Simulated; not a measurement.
# Band structure of RhI₃ monolayer

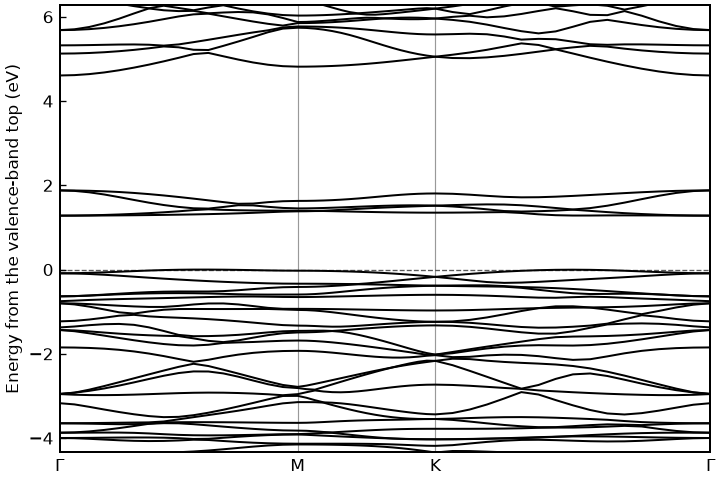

RhI₃ monolayer; a = 6.780 Å in the plane. The plot shows bands computed with PBE (a plane-wave cutoff of 420 eV and 6 × 6 × 1 k-points). Zero is the top of the valence band.

On the lines shown, the highest filled state is between M and Γ (about 38 % of the way from M), the lowest empty one at Γ. The gap is 1.28 eV, only 5 meV less than the smallest vertical one. Another maximum, between K and Γ (about 50 % of the way from K), lies only 3 meV lower. Another minimum, between K and Γ (about 50 % of the way from K), lies only 2 meV higher. PBE as a rule gives too small a gap, so the measured one is probably larger. Spin–orbit coupling is left out.

```
point  highest filled (eV)  lowest empty (eV)  difference (eV)
    Γ                −0.09               1.28             1.37
    M                −0.03               1.38             1.41
    K                −0.17               1.35             1.52
```

Cost of the run (SCF, bands and DOS, PBE-D3(BJ), RhI3, 8 atoms, k-mesh 6×6×1, cutoff 420 eV): 53 s of wall time on 4 threads of Intel Xeon Platinum 8375C at 2.90GHz (Ice Lake), shared host.
